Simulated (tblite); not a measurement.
Run report: C3H9NSi, geometry relaxation

- system: C3H9NSi, SMILES C1C[SiH2]CN1
- method: GFN2-xTB geometry optimisation, gas phase (tblite 0.8.0)

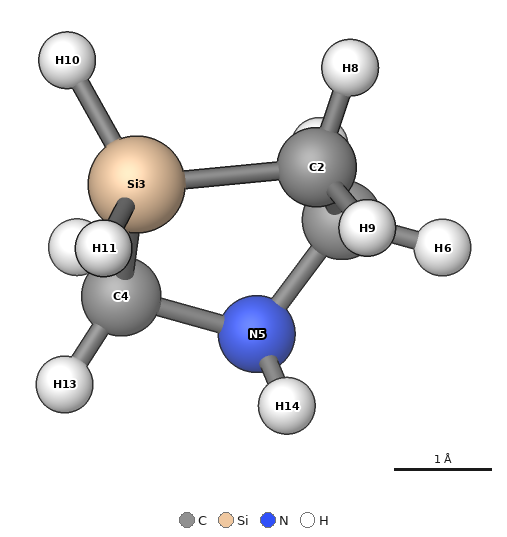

**Figure 1.** The structure as given in the input (ball-and-stick view, seen at a tilt; atoms are numbered from 1 in the order of the input). Bond lengths as drawn: C–C 1.53 Å, C–H 1.08 to 1.11 Å, C–N 1.49 Å, C–Si 1.88 to 1.89 Å, H–N 1.01 Å and H–Si 1.48 to 1.49 Å.

**Input file**
```
{"job": {"xc": "GFN2-xTB", "basis": "xTB", "kind": "relax"}, "charge": 0, "multiplicity": 1}
C      0.623300    -1.174500    -0.244700
C      1.272700     0.205400    -0.076900
Si    -0.175100     1.405500    -0.158500
C     -1.450700     0.027100     0.080400
N     -0.664700    -1.172800     0.501400
H      1.263800    -1.967600     0.126600
H      0.424900    -1.381000    -1.307800
H      2.030400     0.397800    -0.838000
H      1.754900     0.275200     0.919000
H     -0.300700     2.044200    -1.496500
H     -0.151500     2.374900     0.965300
H     -1.976000    -0.192200    -0.848500
H     -2.194800     0.270600     0.864800
H     -0.457000    -1.113100     1.491400
```

The first line tells a small driver script what to run in tblite; the rest is the geometry in Å.

Run on 1 CPU thread, shared host.

Launch command:
```bash
OMP_NUM_THREADS=1 python <driver script> task.json out
```

**Log**
```
step      E/eV     max force
  0    -425.52181    1.130
  1    -425.57510    0.497
  2    -425.59304    0.273
  3    -425.60628    0.247
  4    -425.61374    0.190
  5    -425.61855    0.153
  6    -425.62204    0.146
  7    -425.62517    0.141
  8    -425.62680    0.084
  9    -425.62750    0.062
 10    -425.62797    0.054
 11    -425.62855    0.090
 12    -425.62916    0.082
 13    -425.62955    0.042
 14    -425.62973    0.029
 15    -425.62983    0.036
 16    -425.62995    0.042
 17    -425.63005    0.028
 18    -425.63013    0.023
 19    -425.63019    0.019
 20    -425.63026    0.031
 21    -425.63034    0.030
 22    -425.63040    0.019
 23    -425.63046    0.023
 24    -425.63051    0.025
 25    -425.63058    0.027
 26    -425.63069    0.032
 27    -425.63081    0.025
 28    -425.63090    0.026
 29    -425.63098    0.021
 30    -425.63107    0.027
 31    -425.63120    0.030
 32    -425.63133    0.033
 33    -425.63145    0.029
 34    -425.63154    0.027
 35    -425.63163    0.027
 36    -425.63173    0.024
 37    -425.63183    0.026
 38    -425.63191    0.023
 39    -425.63199    0.033
 40    -425.63207    0.030
 41    -425.63215    0.024
 42    -425.63220    0.020
 43    -425.63224    0.021
 44    -425.63228    0.025
 45    -425.63232    0.017
 46    -425.63233    0.010
 47    -425.63234    0.006
 48    -425.63234    0.006
 49    -425.63235    0.006
 50    -425.63235    0.006
 51    -425.63235    0.004
 52    -425.63235    0.002
```

**Trajectory as extended XYZ (Å, eV, eV/Å), 12 frames, from step=0 to step=52**
```
14
Properties=species:S:1:pos:R:3:forces:R:3 step=0 energy=-425.52181
C     0.6233   -1.1745   -0.2447   -0.7910   0.2970   0.4060
C     1.2727    0.2054   -0.0769    0.5920   0.0330   0.1980
Si   -0.1751    1.4055   -0.1585   -0.0820   1.0290  -0.2930
C    -1.4507    0.0271    0.0804    0.0750  -0.4710   0.9130
N    -0.6647   -1.1728    0.5014    0.1400   0.1730  -1.1080
H     1.2638   -1.9676    0.1266   -0.0060  -0.1790   0.1700
H     0.4249   -1.3810   -1.3078   -0.1510   0.1330   0.3070
H     2.0304    0.3978   -0.8380    0.0520  -0.1460   0.1680
H     1.7549    0.2752    0.9190   -0.0680  -0.1390  -0.5130
H    -0.3007    2.0442   -1.4965    0.0370  -0.0870   0.4050
H    -0.1515    2.3749    0.9653   -0.0230  -0.1720  -0.2930
H    -1.9760   -0.1922   -0.8485   -0.0460  -0.2210   0.1030
H    -2.1948    0.2706    0.8648    0.2700  -0.3400  -0.4830
H    -0.4570   -1.1131    1.4914    0.0000   0.0900   0.0210
14
Properties=species:S:1:pos:R:3:forces:R:3 step=4 energy=-425.61374
C     0.6053   -1.1591   -0.2286    0.0870   0.0360  -0.0620
C     1.2798    0.2188   -0.0778    0.0530  -0.0230  -0.0190
Si   -0.1735    1.4398   -0.1682    0.0170  -0.1770   0.0450
C    -1.4330    0.0153    0.0969   -0.0480   0.1270  -0.0770
N    -0.6638   -1.1703    0.4744   -0.0140  -0.0320   0.0010
H     1.2447   -1.9672    0.1395   -0.0880   0.0450   0.0930
H     0.4088   -1.3652   -1.2838   -0.0890   0.0790  -0.0550
H     2.0451    0.3819   -0.8311    0.0620  -0.0920  -0.0140
H     1.7636    0.2654    0.8981    0.0870   0.0200   0.0130
H    -0.3002    2.0498   -1.4811   -0.0250   0.1540  -0.1090
H    -0.1542    2.3743    0.9501   -0.0210   0.1460   0.0410
H    -1.9715   -0.2090   -0.8264    0.0140  -0.0790  -0.0550
H    -2.1876    0.2385    0.8488   -0.0040  -0.1430   0.0720
H    -0.4642   -1.1133    1.4670   -0.0320  -0.0610   0.1240
14
Properties=species:S:1:pos:R:3:forces:R:3 step=9 energy=-425.62750
C     0.6047   -1.1521   -0.2291   -0.0030  -0.0040   0.0290
C     1.2922    0.2189   -0.0797   -0.0190   0.0190  -0.0020
Si   -0.1689    1.4401   -0.1697   -0.0020  -0.0010   0.0010
C    -1.4360    0.0162    0.0934    0.0080  -0.0090   0.0060
N    -0.6626   -1.1663    0.4744   -0.0110  -0.0160   0.0240
H     1.2270   -1.9624    0.1564    0.0180  -0.0250  -0.0530
H     0.3915   -1.3458   -1.2857    0.0280   0.0070   0.0320
H     2.0622    0.3600   -0.8344   -0.0090  -0.0230  -0.0140
H     1.7839    0.2668    0.8940    0.0200   0.0130  -0.0130
H    -0.3034    2.0754   -1.4822    0.0030   0.0210   0.0580
H    -0.1592    2.3949    0.9436   -0.0070   0.0010  -0.0580
H    -1.9677   -0.2257   -0.8318    0.0200   0.0160   0.0020
H    -2.1892    0.2058    0.8563   -0.0320   0.0150  -0.0210
H    -0.4751   -1.1262    1.4724   -0.0150  -0.0150   0.0090
14
Properties=species:S:1:pos:R:3:forces:R:3 step=14 energy=-425.62973
C     0.6046   -1.1524   -0.2227    0.0000  -0.0140  -0.0030
C     1.2936    0.2189   -0.0793    0.0020  -0.0190   0.0070
Si   -0.1691    1.4367   -0.1688    0.0040   0.0140   0.0060
C    -1.4364    0.0138    0.0958    0.0120  -0.0100   0.0030
N    -0.6639   -1.1692    0.4799    0.0080  -0.0040  -0.0050
H     1.2294   -1.9678    0.1472    0.0080  -0.0020   0.0180
H     0.3938   -1.3397   -1.2801   -0.0220  -0.0030  -0.0050
H     2.0605    0.3494   -0.8395   -0.0250   0.0070  -0.0120
H     1.7937    0.2725    0.8896    0.0060   0.0080   0.0030
H    -0.3040    2.0890   -1.4700   -0.0040   0.0060  -0.0090
H    -0.1624    2.4032    0.9298    0.0000   0.0180   0.0210
H    -1.9608   -0.2251   -0.8344    0.0150  -0.0070   0.0010
H    -2.1977    0.2039    0.8511    0.0010   0.0090  -0.0190
H    -0.4820   -1.1336    1.4792   -0.0040  -0.0030  -0.0050
14
Properties=species:S:1:pos:R:3:forces:R:3 step=18 energy=-425.63013
C     0.6049   -1.1548   -0.2218   -0.0060   0.0070   0.0060
C     1.2932    0.2170   -0.0783   -0.0070   0.0180  -0.0070
Si   -0.1681    1.4383   -0.1669    0.0010   0.0050   0.0060
C    -1.4338    0.0126    0.0958   -0.0020   0.0090  -0.0120
N    -0.6636   -1.1711    0.4804   -0.0080   0.0050   0.0090
H     1.2312   -1.9694    0.1487   -0.0070   0.0030   0.0010
H     0.3903   -1.3398   -1.2792    0.0040  -0.0120   0.0090
H     2.0548    0.3491   -0.8431   -0.0030   0.0050  -0.0070
H     1.7968    0.2746    0.8888    0.0040  -0.0110  -0.0100
H    -0.3049    2.0922   -1.4687    0.0010  -0.0070   0.0140
H    -0.1629    2.4078    0.9312    0.0020  -0.0080   0.0000
H    -1.9559   -0.2266   -0.8351    0.0110  -0.0050  -0.0200
H    -2.1989    0.2055    0.8462    0.0060  -0.0040   0.0030
H    -0.4837   -1.1358    1.4798    0.0050  -0.0060   0.0090
14
Properties=species:S:1:pos:R:3:forces:R:3 step=23 energy=-425.63046
C     0.6036   -1.1546   -0.2193    0.0010  -0.0050  -0.0030
C     1.2918    0.2180   -0.0797    0.0060  -0.0070  -0.0050
Si   -0.1679    1.4401   -0.1630   -0.0020   0.0000  -0.0010
C    -1.4324    0.0130    0.0935   -0.0030  -0.0090   0.0110
N    -0.6643   -1.1705    0.4830    0.0060   0.0020  -0.0010
H     1.2301   -1.9688    0.1512    0.0030   0.0030   0.0120
H     0.3881   -1.3437   -1.2755    0.0030  -0.0020  -0.0060
H     2.0485    0.3505   -0.8492    0.0050   0.0020  -0.0070
H     1.8012    0.2735    0.8841    0.0070   0.0010  -0.0040
H    -0.3055    2.0939   -1.4640    0.0000   0.0030   0.0010
H    -0.1626    2.4101    0.9341    0.0020  -0.0100   0.0080
H    -1.9470   -0.2289   -0.8414    0.0020   0.0080   0.0060
H    -2.1993    0.2057    0.8415   -0.0220  -0.0030  -0.0060
H    -0.4848   -1.1389    1.4828   -0.0080   0.0170  -0.0030
14
Properties=species:S:1:pos:R:3:forces:R:3 step=28 energy=-425.63090
C     0.6032   -1.1553   -0.2167    0.0000  -0.0020   0.0090
C     1.2924    0.2179   -0.0855   -0.0050   0.0040   0.0040
Si   -0.1684    1.4405   -0.1569    0.0100   0.0010   0.0000
C    -1.4330    0.0125    0.0937   -0.0020   0.0170  -0.0200
N    -0.6646   -1.1688    0.4865   -0.0120   0.0020   0.0010
H     1.2298   -1.9656    0.1612    0.0070  -0.0080  -0.0020
H     0.3876   -1.3519   -1.2719    0.0030  -0.0020   0.0090
H     2.0419    0.3534   -0.8621   -0.0090  -0.0150   0.0000
H     1.8116    0.2717    0.8731    0.0040   0.0140  -0.0030
H    -0.3063    2.0979   -1.4562   -0.0030   0.0080   0.0040
H    -0.1607    2.4061    0.9438    0.0020  -0.0100   0.0090
H    -1.9332   -0.2280   -0.8488   -0.0220  -0.0030  -0.0070
H    -2.2115    0.2025    0.8309    0.0080  -0.0130  -0.0070
H    -0.4894   -1.1334    1.4867    0.0180   0.0070   0.0010
14
Properties=species:S:1:pos:R:3:forces:R:3 step=33 energy=-425.63145
C     0.6026   -1.1573   -0.2102    0.0050   0.0040  -0.0060
C     1.2922    0.2172   -0.0907    0.0020   0.0050   0.0000
Si   -0.1670    1.4418   -0.1504   -0.0190  -0.0010  -0.0050
C    -1.4345    0.0143    0.0869    0.0010  -0.0290   0.0050
N    -0.6668   -1.1650    0.4903    0.0140  -0.0070  -0.0020
H     1.2311   -1.9642    0.1732   -0.0130   0.0010   0.0060
H     0.3886   -1.3623   -1.2637    0.0010  -0.0010  -0.0050
H     2.0307    0.3496   -0.8781    0.0000  -0.0100  -0.0060
H     1.8259    0.2765    0.8595   -0.0030   0.0040   0.0050
H    -0.3084    2.1072   -1.4452    0.0020   0.0150   0.0070
H    -0.1570    2.3962    0.9605    0.0020  -0.0110   0.0020
H    -1.9263   -0.2277   -0.8601    0.0080  -0.0090  -0.0030
H    -2.2229    0.1946    0.8156    0.0140   0.0240   0.0070
H    -0.4889   -1.1215    1.4901   -0.0130   0.0150  -0.0050
14
Properties=species:S:1:pos:R:3:forces:R:3 step=37 energy=-425.63183
C     0.6034   -1.1578   -0.2064   -0.0060  -0.0090   0.0030
C     1.2920    0.2177   -0.0947   -0.0050  -0.0020  -0.0090
Si   -0.1697    1.4414   -0.1468    0.0180  -0.0030  -0.0060
C    -1.4352    0.0109    0.0820    0.0030   0.0250  -0.0060
N    -0.6664   -1.1641    0.4926   -0.0180   0.0000   0.0050
H     1.2294   -1.9630    0.1831    0.0100  -0.0030   0.0060
H     0.3901   -1.3701   -1.2587    0.0040   0.0040  -0.0050
H     2.0224    0.3445   -0.8906    0.0060   0.0100   0.0030
H     1.8348    0.2813    0.8504   -0.0110  -0.0010  -0.0080
H    -0.3097    2.1184   -1.4355   -0.0020   0.0150   0.0060
H    -0.1541    2.3859    0.9731   -0.0060  -0.0140  -0.0040
H    -1.9197   -0.2306   -0.8688    0.0020  -0.0210   0.0070
H    -2.2270    0.1946    0.8062    0.0040   0.0040   0.0020
H    -0.4908   -1.1096    1.4920    0.0000  -0.0050   0.0070
14
Properties=species:S:1:pos:R:3:forces:R:3 step=42 energy=-425.63220
C     0.6025   -1.1605   -0.2018    0.0070   0.0060  -0.0020
C     1.2913    0.2161   -0.1016    0.0040   0.0080   0.0000
Si   -0.1685    1.4409   -0.1460   -0.0060   0.0070  -0.0060
C    -1.4351    0.0115    0.0761    0.0010  -0.0100   0.0030
N    -0.6682   -1.1616    0.4963    0.0140   0.0030   0.0030
H     1.2295   -1.9620    0.1947   -0.0020   0.0000  -0.0030
H     0.3923   -1.3779   -1.2537   -0.0100  -0.0160   0.0060
H     2.0160    0.3421   -0.9028    0.0060  -0.0020  -0.0010
H     1.8406    0.2858    0.8388    0.0000  -0.0070   0.0050
H    -0.3117    2.1361   -1.4238    0.0010   0.0110  -0.0050
H    -0.1534    2.3708    0.9857   -0.0040  -0.0030   0.0020
H    -1.9125   -0.2395   -0.8756   -0.0080   0.0080   0.0020
H    -2.2302    0.1967    0.7962   -0.0060   0.0060  -0.0080
H    -0.4933   -1.0991    1.4955    0.0030  -0.0100   0.0040
14
Properties=species:S:1:pos:R:3:forces:R:3 step=47 energy=-425.63234
C     0.6032   -1.1607   -0.2006   -0.0030  -0.0020   0.0000
C     1.2917    0.2166   -0.1044   -0.0010  -0.0030  -0.0010
Si   -0.1688    1.4416   -0.1475   -0.0010  -0.0020   0.0010
C    -1.4347    0.0111    0.0745    0.0000   0.0010   0.0010
N    -0.6671   -1.1601    0.4982   -0.0030  -0.0010  -0.0010
H     1.2300   -1.9613    0.1980    0.0040   0.0040   0.0000
H     0.3911   -1.3837   -1.2510   -0.0030  -0.0020   0.0000
H     2.0158    0.3413   -0.9064    0.0020  -0.0020   0.0020
H     1.8416    0.2858    0.8358    0.0000   0.0020  -0.0010
H    -0.3121    2.1452   -1.4210    0.0020   0.0010   0.0010
H    -0.1546    2.3646    0.9901   -0.0030   0.0010   0.0000
H    -1.9119   -0.2416   -0.8770    0.0030   0.0020  -0.0010
H    -2.2319    0.1988    0.7917    0.0020  -0.0010   0.0030
H    -0.4931   -1.0979    1.4976    0.0020   0.0010  -0.0030
14
Properties=species:S:1:pos:R:3:forces:R:3 step=52 energy=-425.63235
C     0.6029   -1.1610   -0.2006    0.0010   0.0000  -0.0010
C     1.2915    0.2163   -0.1050    0.0000   0.0010  -0.0010
Si   -0.1688    1.4415   -0.1474    0.0010   0.0010   0.0010
C    -1.4347    0.0111    0.0744    0.0010   0.0010   0.0000
N    -0.6673   -1.1603    0.4982    0.0010   0.0000   0.0000
H     1.2307   -1.9605    0.1985    0.0000  -0.0010   0.0000
H     0.3904   -1.3851   -1.2506    0.0010   0.0000  -0.0010
H     2.0160    0.3407   -0.9066   -0.0010  -0.0010  -0.0010
H     1.8416    0.2862    0.8351   -0.0020  -0.0010   0.0000
H    -0.3117    2.1463   -1.4204    0.0010   0.0000   0.0010
H    -0.1555    2.3641    0.9906   -0.0020   0.0010   0.0000
H    -1.9112   -0.2411   -0.8775    0.0000   0.0000   0.0010
H    -2.2319    0.1988    0.7917    0.0000  -0.0010   0.0000
H    -0.4927   -1.0974    1.4974    0.0000   0.0010   0.0010
```

**Key numbers**

```tsv
quantity	value
outcome	converged
total energy	−425.6324 eV
peak memory	0.18 GiB
```

Cost: the GFN2-xTB geometry optimisation behind this (14 atoms in its input) took 0.23 s on one thread of Arm Neoverse V1. The machine was shared, so the time is rough.
